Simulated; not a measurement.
**MnC6: stability and properties of the best candidate**

Aim: test the lowest cell that a structure search found for MnC6, compute its properties.

Method: DFT PBE, scalar-relativistic, plane waves, PAW, unless a step names another level.

5 further runs of the same task are left out: 4 that didn't finish, 1 set aside as unsound or not needed. Runs told in other sessions of the task aren't counted.

## Step 1: The system as given

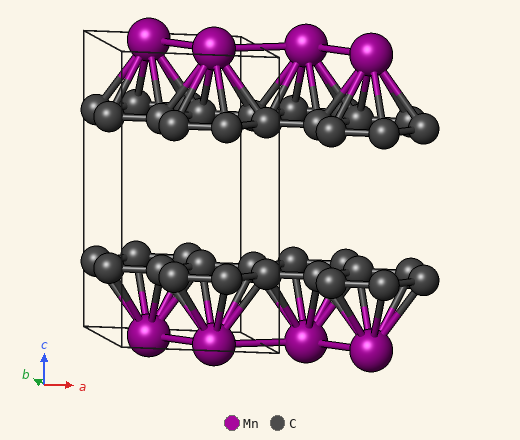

The starting structure, seen slightly off an axis (manganese purple, carbon dark grey). 2×1×1 cells are drawn. Atoms on the faces are drawn again on the opposite ones.

Structure file:

```cif
data_structure
_symmetry_space_group_name_H-M 'P6/mmm'
_symmetry_Int_Tables_number 191
_cell_length_a 4.3475
_cell_length_b 4.3475
_cell_length_c 7.9061
_cell_angle_alpha 90.000
_cell_angle_beta 90.000
_cell_angle_gamma 120.000
_cell_volume 129.41
loop_
_atom_site_label
_atom_site_type_symbol
_atom_site_symmetry_multiplicity
_atom_site_Wyckoff_symbol
_atom_site_fract_x
_atom_site_fract_y
_atom_site_fract_z
_atom_site_occupancy
Mn1 Mn 2 c 0.33333 0.66667 0.00000 1
C1 C 12 n 0.66708 0.00000 0.24369 1
```

It came out lowest among 20 distinct ends of the trial cells. At a tolerance of 0.05 Å it has space group P6/mmm (No. 191). Site moments: 3.0 3.0 0.0 0.0 0.0 0.0 0.0 0.0 0.0 0.0 0.0 0.0 0.0 0.0 μB.

## Step 2: Static run: bands, density of states and charges

input.yaml reads:

```yaml
crystal:
  lattice:
    - [4.3475392484, 0.0, 0.0]
    - [-2.1737696242, 3.7650794331, 0.0]
    - [0.0, 0.0, 7.9060985883]
  atoms:
    - { symbol: Mn, position: [0.3333333333, 0.6666666667, 0.0], spin: 3.26 }
    - { symbol: Mn, position: [0.6666666667, 0.3333333333, 0.0], spin: 3.26 }
    - { symbol: C, position: [0.6670819385, 0.0, 0.2436919545] }
    - { symbol: C, position: [0.6670819385, 0.6670819385, 0.2436919545] }
    - { symbol: C, position: [0.0, 0.6670819385, 0.2436919545] }
    - { symbol: C, position: [0.3329180615, 0.0, 0.2436919545] }
    - { symbol: C, position: [0.3329180615, 0.3329180615, 0.2436919545] }
    - { symbol: C, position: [0.0, 0.3329180615, 0.2436919545] }
    - { symbol: C, position: [0.6670819385, 0.0, 0.7563080455] }
    - { symbol: C, position: [0.6670819385, 0.6670819385, 0.7563080455] }
    - { symbol: C, position: [0.0, 0.6670819385, 0.7563080455] }
    - { symbol: C, position: [0.3329180615, 0.0, 0.7563080455] }
    - { symbol: C, position: [0.3329180615, 0.3329180615, 0.7563080455] }
    - { symbol: C, position: [0.0, 0.3329180615, 0.7563080455] }
basis:
  ecutwfc: 420
kpoints:
  mp_grid: { grid: [12, 12, 4] }
  band_path:
    path:
      - [[0.0, 0.0, 0.0], [0.5, 0.0, 0.0], [0.33333333, 0.33333333, 0.0], [0.0, 0.0, 0.0], [0.0, 0.0, 0.5], [0.5, 0.0, 0.5], [0.33333333, 0.33333333, 0.5], [0.0, 0.0, 0.5]]
      - [[0.5, 0.0, 0.5], [0.5, 0.0, 0.0]]
      - [[0.33333333, 0.33333333, 0.5], [0.33333333, 0.33333333, 0.0]]
    npoints: 10
hamiltonian:
  xc: pbe
scf:
  occupations: { method: gaussian, width: 0.1 }
  n_extra_bands: 35
output:
  forces: true
  stress: true
  eigenvalues: true
  populations: true
  dos: { projected: true, de: 0.02, nscf_kmesh: { grid: [15, 15, 5] } }
  bader: false
  write_density: true
  write_potential: true
  elf: true
  volumetric_format: npy
magnetization:
  spin_polarized: true
checkpoint:
  read: start.run
  write: ck
  compress: false
  write_wavefunctions: false
  write_every: 100000
```

Command:

```sh
> dft run input.yaml --threads 1 --pin off --max-ram 2560MiB --backend cpu --events-out ev --progress --plain --runs-dir out
```

Standard output:

```text
Warning: RAYON_NUM_THREADS=4 ignored (pool sized by the plan → 1); use --threads N
scf.n_extra_bands = 35 over 39 filled bands (N_el = 78.0): the run solves 74 bands
Engine: dft, x86_64-unknown-linux-gnu
Pseudopotentials: kind: paw
Pseudopotential: Mn, paw, valence charge 15, recommended cutoff 420 eV (normal), Mn.paw
Pseudopotential: C, paw, valence charge 4, recommended cutoff 420 eV (normal), C.paw
Functional definition: PBE
  parameter kappa = 0.804
  parameter beta = 0.06672455060314922
  exchange = pbe_x(kappa = kappa, mu = beta*pi^2/3)
  correlation = pbe_c(beta = beta)
Crystal: 14 atoms, lattice volume = 129.414 Å³
Basis set: ecut = 420 eV, 2565 PW (Γ), exchange–correlation on 60×60×108 points (8 copies of the dense FFT grid, shifted against one another)
Bands: 74, of which v1, the nominal top of the filled ones, is band 39 counted from 1 (38 counted from 0)
Symmetry: 24 space group operations
Space group: P6/mmm (ITA 191), of the structure as read, at distance tolerance 5.1e-5 Å
Magnetic group: BNS 191.233 (UNI 1463), of the structure as read, at distance tolerance 5.1e-5 Å
k-points: 57 of 576
Non-local potential: Mn, projectors of the file, l = 0: 3, l = 1: 2, l = 2: 3, l = 3: 1
Non-local potential: C, projectors of the file, l = 0: 2, l = 1: 2, l = 2: 1
PAW form: soft (Blöchl's): semilocal exchange-correlation on the pseudo side does not see the compensation charge
PAW one-centre angular grid: Mn, 590 points (default); XC on 64 Gauss nodes
PAW one-centre angular grid: C, 110 points (default); XC on 64 Gauss nodes
Initial density: read from a saved state, or passed on in memory by an earlier SCF of this step, an earlier step, the calling program or the single point that the run made first
Stability of the state it starts from, as read at its close in the collinear treatment: not read negative (Ritz values of 1 − χ₀K, real part plus size of imaginary part, from 0.77 to 1.1, by its mixing steps under the symmetry group of the SCF that read it); its run was given moments
Starting moments: Σ|m| = 6.52 μB on 2 of 14 sites; this step starts from the density that it was given
Initial wavefunctions: pseudopotential atomic-orbital guess
Functional: x = pbe(κ = 0.804, μ = 0.2195149727645171), c = pbe(β = 0.06672455060314922)
iter 1 solved again at ethr=5.01e-7 eV; its pass at ethr=3.10e-3 eV (dr2=3.90e-4 eV) is discarded
SCF iter   1: F=—  HF=-10804.006039 eV  |F-HF|=—  |Δ(HF+E_count)|=         —  Δρ=4.33e-7 (↑4.18e-7 ↓4.33e-7)  dr2=5.00e-10  dr2_m=6.44e-12  M=6.042 μB ∫|m|=6.639 μB  β_m=0.30  ethr=5.01e-7  ⟨swp⟩=3.8  Hψ=59553  notcnv=0
eigensolver tolerance schedule: the retry pair's looser diagonalisation over-reported the residual by 780635.84 of it (diagonalisation noise at an unbounded share of the residual, at the tolerance the schedule requests for it); recorded, not acted on — ethr = c·dr2/N_el stays at c = 1.0e-1
preconditioner: auto → Kerker (q_TF=auto, 2.508 Å⁻¹)  [metal: Δε(μ)=0.015 eV  Ē_g=16.559 eV  σ=0.100 eV  W_gap=0.09  n_scr=36 (ndim 8)  ℏωp=25.7 eV  f_vac=0.147  D(μ)=2.58/eV (n_scr^D=22)]
spin=Collinear: Kerker preconditioning applied to the charge; magnetization (m = ρ↑ − ρ↓) channel mixes plain (no charge-response kernel on spin).
SCF iter   2: F=—  HF=-10804.006043 eV  |F-HF|=—  |Δ(HF+E_count)|=   4.03e-6  Δρ=1.11e-7 (↑1.07e-7 ↓1.11e-7)  dr2=2.99e-11  dr2_m=4.14e-13  M=6.042 μB ∫|m|=6.639 μB  β_m=0.27  ethr=1.00e-12  ⟨swp⟩=15.2  Hψ=57723  notcnv=0
SCF iter   3: F=-10804.006043 eV  HF=-10804.006043 eV  |F-HF|=5.46e-12  |Δ(HF+E_count)|=    0.00e0  Δρ=8.83e-8 (↑8.46e-8 ↓8.83e-8)  dr2=1.95e-11  dr2_m=2.80e-13  M=6.042 μB ∫|m|=6.639 μB  ethr=1.00e-12  ⟨swp⟩=3.0  Hψ=25015  notcnv=0
SCF 1 converged in 3 iterations: F = -10804.006043 eV  dr2 = 1.95e-11
NSCF: frozen V_eff on 93 k-points
NSCF: frozen V_eff on 81 k-points
SCF converged after 3 iterations
Magnetization: 6.0419 μB (42.0209 up, 35.9791 down)
Absolute magnetization: 6.6445 μB (∫|ρ↑−ρ↓|, with the PAW one-centre terms)
Spin contamination: 0.3912 ħ² per cell (⟨S²⟩ above its minimum at these occupations)
Per-site moments (μB) at R_I (Å): [(2.9673233433797317, 0.9946924003018058), (2.967323343379733, 0.9946924003018058), (-0.0049843838111259505, 0.5970419147877344), (-0.004984383811126148, 0.5970419147877344), (-0.004984383811126001, 0.5970419147877344), (-0.0049843838111260546, 0.5970419147877344), (-0.004984383811126074, 0.5970419147877343), (-0.004984383811126121, 0.5970419147877343), (-0.0049843838111260355, 0.5970419147877344), (-0.004984383811126024, 0.5970419147877344), (-0.004984383811126132, 0.5970419147877344), (-0.004984383811125998, 0.5970419147877344), (-0.004984383811126088, 0.5970419147877343), (-0.004984383811126075, 0.5970419147877343)]
Free energy (F): -10804.006043 eV
Harris-Foulkes:  -10804.006043 eV  (|F-HF|=5.46e-12)
Internal energy: -10803.993119 eV  (E = F + TS)
E sigma→0 (E₀):  -10803.999581 eV
Entropy (-TS):   -0.012923 eV (-0.923 meV/atom)
Fermi energy:    10.318020 eV
--- Per-component energies (eV) ---
  E_band       = -623.498377
  E_kinetic    = 1710.226095
  E_local      = -9563.372950  (includes V_loc(G=0)·N_el)
  E_nonlocal   = 823.925028
  E_hartree    = 4055.873385
  E_xc         = -803.665194
  E_vxc        = -1005.162619  (∫ρ·V_xc dr)
  E_paw        = -3805.187134  (= ΣΔE_a)
  E_vpaw       = -700.860647  (= ΣTr[D̂ρ^β])
  E_aug_tail   = 0.000066  (compensation charges beyond the density's cutoff)
  E_ewald      = -3221.792416
  E_smearing   = -0.012923  (= −TS)
  E_closure    = -0.000000  (closes the sum)
  Σ components = -10804.006043   (vs F -10804.006043, Δ=0.00e0)
--- Forces (eV/Å), atoms counted from 1 ---
  atom   1  Mn     0.00000000     0.00000000    -0.00000000
  atom   2  Mn     0.00000000    -0.00000000     0.00000000
  atom   3  C      0.00012761     0.00000000     0.00005297
  atom   4  C      0.00006380     0.00011051     0.00005297
  atom   5  C     -0.00006380     0.00011051     0.00005297
  atom   6  C     -0.00012761     0.00000000     0.00005297
  atom   7  C     -0.00006380    -0.00011051     0.00005297
  atom   8  C      0.00006380    -0.00011051     0.00005297
  atom   9  C      0.00012761     0.00000000    -0.00005297
  atom  10  C      0.00006380     0.00011051    -0.00005297
  atom  11  C     -0.00006380     0.00011051    -0.00005297
  atom  12  C     -0.00012761     0.00000000    -0.00005297
  atom  13  C     -0.00006380    -0.00011051    -0.00005297
  atom  14  C      0.00006380    -0.00011051    -0.00005297
  max |Σ_I F_I| component: 3.59e-17 eV/Å
--- Stress (GPa, compression-positive) ---
       -0.002464       0.000000      -0.000000
        0.000000      -0.002464       0.000000
       -0.000000       0.000000       0.032924
  P = ⅓ Tr σ = 0.0093 GPa (0.093 kbar)
--- Band table (eV; the first three rows and the last of 114) ---
  k-point 0 ↑: bands = ["-70.2559", "-70.1891", "-39.2211", "-39.1573", "-39.0898", "-39.0898", "-38.8495", "-38.8495", "-10.5751", "-10.3703", "-3.9161", "-3.9161", "-3.8360", "-3.8360", "-3.6756", "-3.6756", "-3.6398", "-3.6398", "-1.8343", "-1.5976", "-1.4869", "-1.3581", "0.2702", "1.5919", "5.6547", "5.6547", "5.7821", "5.7821", "6.2291", "6.2291", "6.7699", "6.7699", "6.7893", "7.0797", "7.0797", "7.4313", "7.4313", "9.0698", "9.2625", "9.2625", "10.1615", "10.1615", "10.3750", "10.3750", "11.2182", "11.2182", "11.5072", "16.0378", "16.6496", "16.6496", "16.9148", "16.9148", "17.5771", "17.9359", "18.5780", "18.5780", "19.0285", "19.3513", "19.5700", "19.7046", "20.1326", "20.1326", "20.3351", "20.4204", "21.0584", "21.2570", "21.5803", "22.2201", "22.2201", "22.5041", "22.5041", "23.3378", "23.3378", "23.7262"]
  k-point 1 ↑: bands = ["-70.2559", "-70.1891", "-39.2211", "-39.1573", "-39.0898", "-39.0898", "-38.8495", "-38.8495", "-10.5644", "-10.3820", "-3.9228", "-3.9228", "-3.8288", "-3.8288", "-3.6705", "-3.6705", "-3.6448", "-3.6448", "-1.8293", "-1.6029", "-1.4794", "-1.3642", "0.3681", "1.4483", "5.6564", "5.6564", "5.7810", "5.7810", "6.1978", "6.1978", "6.7984", "6.7984", "6.8299", "7.1140", "7.1140", "7.3947", "7.3947", "9.0741", "9.3062", "9.3062", "10.1941", "10.1941", "10.3463", "10.3463", "11.1422", "11.1422", "11.8811", "15.0167", "16.6526", "16.6526", "16.9110", "16.9110", "17.6983", "18.0736", "18.7639", "18.7639", "19.0324", "19.1516", "19.3490", "19.7172", "20.3422", "20.3511", "20.3511", "20.4158", "21.3107", "21.8901", "21.8901", "21.9761", "22.0806", "22.0806", "22.4797", "23.5255", "23.5255", "23.7731"]
  k-point 2 ↑: bands = ["-70.2559", "-70.1891", "-39.2211", "-39.1573", "-39.0898", "-39.0898", "-38.8495", "-38.8495", "-10.5522", "-10.3953", "-3.9287", "-3.9287", "-3.8227", "-3.8227", "-3.6613", "-3.6613", "-3.6542", "-3.6542", "-1.8243", "-1.6083", "-1.4713", "-1.3709", "0.4977", "1.2738", "5.6578", "5.6578", "5.7787", "5.7787", "6.1687", "6.1687", "6.8308", "6.8308", "6.8682", "7.1458", "7.1458", "7.3543", "7.3543", "9.0784", "9.3537", "9.3537", "10.2560", "10.2560", "10.2880", "10.2880", "11.0631", "11.0631", "12.5300", "13.9197", "16.6566", "16.6566", "16.9071", "16.9071", "17.8931", "18.3977", "18.6155", "18.9789", "18.9789", "19.0338", "19.2195", "19.3450", "20.3480", "20.4100", "20.7165", "20.7165", "21.4236", "21.4236", "21.7068", "21.7068", "22.3151", "22.7030", "23.6357", "23.6357", "23.7999", "23.8102"]
  k-point 56 ↓: bands = ["-66.8699", "-66.8699", "-35.9139", "-35.8017", "-35.8017", "-35.7473", "-35.7473", "-35.5791", "-8.0839", "-8.0839", "-7.9761", "-7.9761", "-7.8219", "-7.8148", "-0.8437", "-0.8204", "-0.7832", "-0.7832", "-0.7484", "-0.7484", "2.9955", "3.0730", "3.0817", "3.0817", "3.1228", "3.1228", "3.4774", "3.4774", "3.6863", "3.7149", "3.8753", "3.8753", "8.6539", "9.4891", "9.4891", "10.9312", "10.9312", "11.1908", "11.6202", "11.6202", "12.3526", "12.9682", "13.6694", "13.6694", "13.7927", "14.0313", "14.2843", "14.2843", "14.4592", "15.2566", "15.2566", "15.8645", "15.8645", "15.9907", "16.0720", "16.4803", "16.4803", "17.3182", "17.3182", "17.5399", "22.8751", "23.5285", "23.5285", "23.8463", "23.8463", "24.0751", "24.1749", "24.2696", "24.2696", "24.2990", "24.3058", "24.3058", "24.6047", "24.6047"]
--- Löwdin populations: 14 sites ---
  site symbol       q [e]    m [muB]
     0     Mn     14.3341     3.1344
     1     Mn     14.3341     3.1344
     2      C      4.0613    -0.0183
     3      C      4.0613    -0.0183
     4      C      4.0613    -0.0183
     5      C      4.0613    -0.0183
     6      C      4.0613    -0.0183
     7      C      4.0613    -0.0183
     8      C      4.0613    -0.0183
     9      C      4.0613    -0.0183
    10      C      4.0613    -0.0183
    11      C      4.0613    -0.0183
    12      C      4.0613    -0.0183
    13      C      4.0613    -0.0183
  spilling = 0.007641 (of n_electrons = 78.000000)
```

It took 2.8 min on 1 thread of Intel Xeon Platinum 8375C at 2.90GHz (Ice Lake), shared host; peak memory 1 GiB.

start.run is the saved state of the run that this one goes on from.

Site by site:

| atom | moment in the atom's sphere (μB) | Löwdin electrons |
| --- | --- | --- |
| Mn1 | 2.97 | 14.33 |
| Mn2 | 2.97 | 14.33 |
| C3 | 0.00 | 4.06 |
| C4 | 0.00 | 4.06 |
| C5 | 0.00 | 4.06 |
| C6 | 0.00 | 4.06 |
| C7 | 0.00 | 4.06 |
| C8 | 0.00 | 4.06 |
| C9 | 0.00 | 4.06 |
| C10 | 0.00 | 4.06 |
| C11 | 0.00 | 4.06 |
| C12 | 0.00 | 4.06 |
| C13 | 0.00 | 4.06 |
| C14 | 0.00 | 4.06 |

The Löwdin counts miss 0.60 of the 78 electrons, which the atomic orbitals do not span, so they are no charges.

From bands.tsv, the levels nearest the Fermi level at the path's corners, in eV from the Fermi level:

```
point  band 35 dn  band 41 up  band 42 up  band 36 dn  band 37 dn  band 43 up  band 38 dn  band 44 up
    Γ       -2.07       -0.16       -0.16       -2.07       -2.07        0.06        0.93        0.06
    M       -0.90       -0.49       -0.29       -0.15        0.09        0.12        1.49        0.73
    K       -0.87       -1.24       -0.30        0.57        0.57        2.95        1.08        3.15
    Γ       -2.07       -0.16       -0.16       -2.07       -2.07        0.06        0.93        0.06
    A       -2.22       -0.06       -0.06       -2.22       -1.88       -0.03        0.98       -0.03
    L       -0.82       -0.48       -0.42       -0.19       -0.08       -0.15        1.50        0.99
    H       -0.83       -1.25       -0.30        0.61        0.61        3.16        0.87        3.16
    A       -2.22       -0.06       -0.06       -2.22       -1.88       -0.03        0.98       -0.03
    L       -0.82       -0.48       -0.42       -0.19       -0.08       -0.15        1.50        0.99
    M       -0.90       -0.49       -0.29       -0.15        0.09        0.12        1.49        0.73
    H       -0.83       -1.25       -0.30        0.61        0.61        3.16        0.87        3.16
    K       -0.87       -1.24       -0.30        0.57        0.57        2.95        1.08        3.15
```

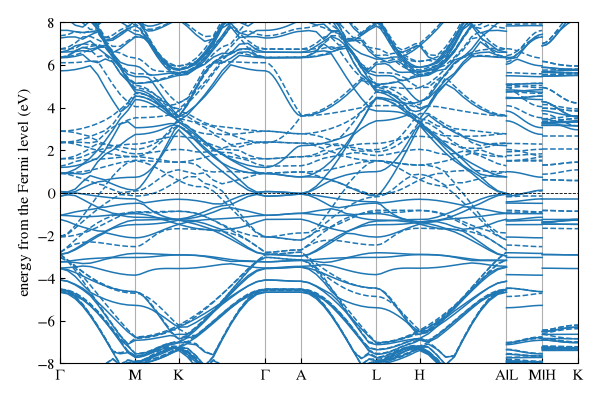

Bands along the path. Spin down is dashed. Deeper bands lie below the window drawn.

States per cell in windows of 1 eV, from dos.tsv and pdos.tsv (zero at the Fermi level):

| from | to | total | Mn 4s | Mn 3d | C 2p |
| --- | --- | --- | --- | --- | --- |
| -8 | -7 | 5.48 | 0.06 | 0.10 | 5.09 |
| -7 | -6 | 4.42 | 0.05 | 0.17 | 4.08 |
| -6 | -5 | 4.42 | 0.04 | 0.44 | 3.85 |
| -5 | -4 | 2.99 | 0.02 | 0.39 | 2.52 |
| -4 | -3 | 2.70 | 0.07 | 1.81 | 0.78 |
| -3 | -2 | 2.17 | 0.05 | 1.52 | 0.56 |
| -2 | -1 | 5.97 | 0.17 | 4.58 | 1.10 |
| -1 | 0 | 3.74 | 0.06 | 2.52 | 1.09 |
| 0 | 1 | 3.09 | 0.05 | 1.46 | 1.46 |
| 1 | 2 | 4.94 | 0.24 | 2.91 | 1.59 |
| 2 | 3 | 4.72 | 0.45 | 2.35 | 1.61 |
| 3 | 4 | 3.09 | 0.50 | 0.68 | 1.50 |
| 4 | 5 | 2.46 | 0.48 | 0.18 | 1.10 |
| 5 | 6 | 4.84 | 0.37 | 0.12 | 1.62 |

A further 46 or so states lie below the table's range.

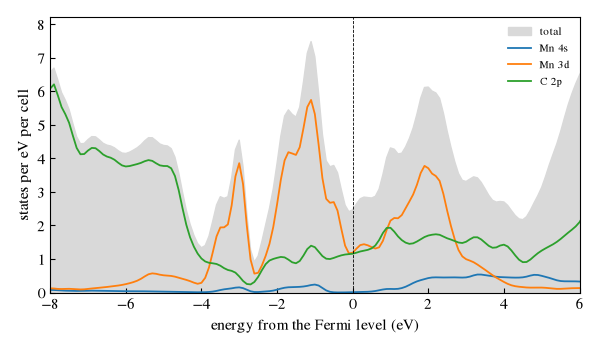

Total and projected density of states, smoothed over about 0.40 eV.

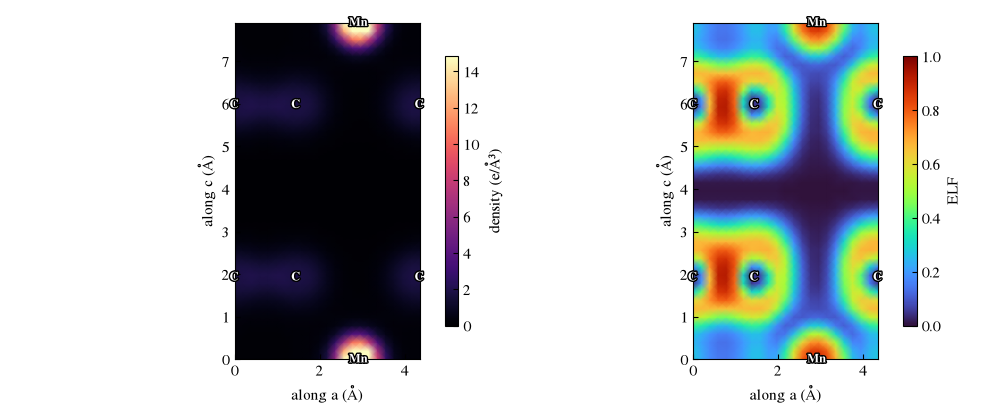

Density (left) and ELF (right) in a lattice plane of the grid's cell (edges 4.35 and 7.91 Å, at 0.333 of the third edge), which holds Mn and C. Only atoms in the plane are labelled; the density scale stops at 14.83 e/Å³. Both are smooth fields of the valence electrons: close to the nuclei they are not physical.

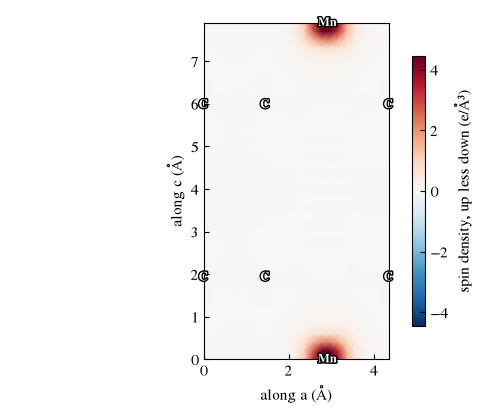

Spin density in a lattice plane of the grid's cell (edges 4.35 and 7.91 Å, at 0.333 of the third edge), which holds Mn and C.

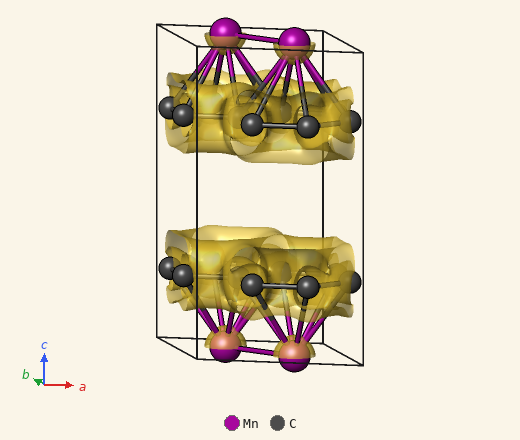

Surface of ELF = 0.61, drawn in one cell.

Maxima of ELF outside the ion cores: 0.94 on the C–C line, 0.7 Å from C; 0.67 beside C, off the lines to its neighbours, 0.7 Å from C.

[end of part 1 of 4]
